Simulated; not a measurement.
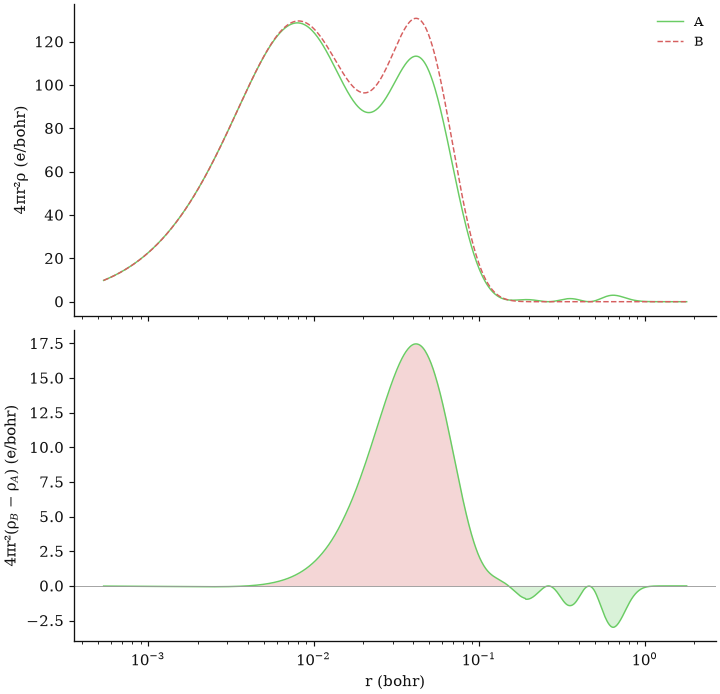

The Np⁸⁴⁺ ion was computed in two configurations: [He] 2s2 2p4 6p1 (high spin); [He] 2s2 2p5 (high spin). Theory: scalar-relativistic Kohn-Sham, SCAN, spin-polarised, spherical densities, finite nucleus (computed with the in-house radial solver).

The plot shows both radial densities and the radial density of run B less that of run A; on the logarithmic r axis, areas aren't charges.

> Which run is A and which is B? Where does the charge move?

A is [He] 2s2 2p4 6p1 (high spin); B is [He] 2s2 2p5 (high spin). B holds 0.96 electrons more than A where the difference is positive (most at r = 0.042 bohr) and 0.96 electrons fewer where it is negative (most at r = 0.65 bohr), with no net change. The energy of B less that of A is −24.53 keV.

Of two timed runs behind this, the shorter took 0.08 s of wall time and the longer 0.09 s, on one thread (processor not recorded).
